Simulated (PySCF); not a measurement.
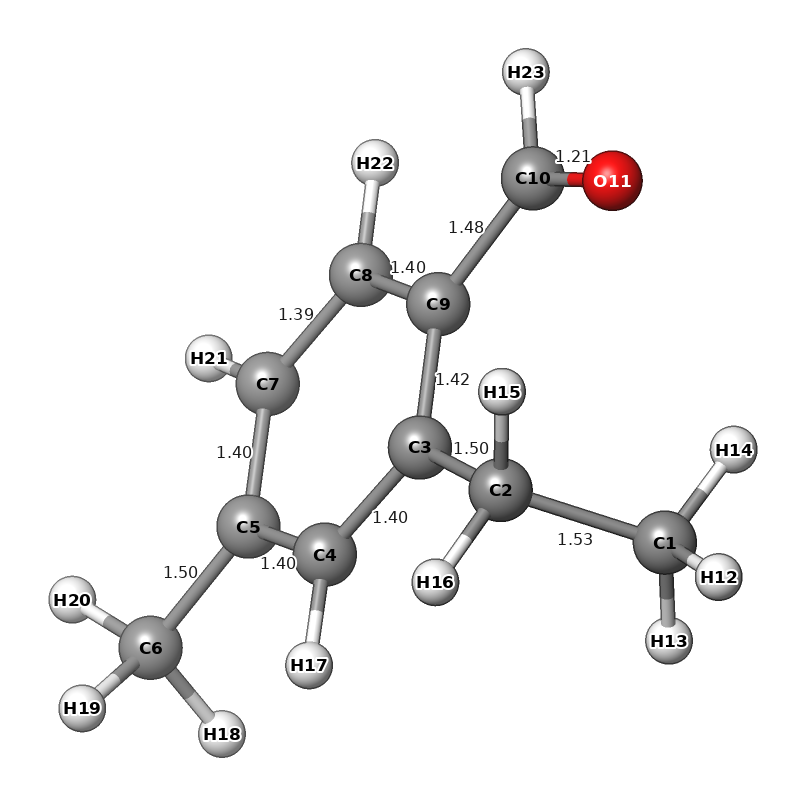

Bond lengths are marked in Å; every bond is drawn as one stick. The computed structure is the end point of a PBE0-D3(BJ)/def2-SVP optimisation. No frequency run is at hand to confirm it as a minimum.

Assign a bond order to each marked bond.

C1–C2 single; C2–C3 single; C3–C4 aromatic; C3–C9 aromatic; C4–C5 aromatic; C5–C6 single; C5–C7 aromatic; C7–C8 aromatic; C8–C9 aromatic; C9–C10 single; C10–O11 double.

Write the SMILES.

CCc1cc(C)ccc1C=O

Cost: the PBE0-D3(BJ)/def2-SVP geometry optimisation behind this (23 atoms in its input) took 8.9 min of wall time on one thread (processor not recorded).
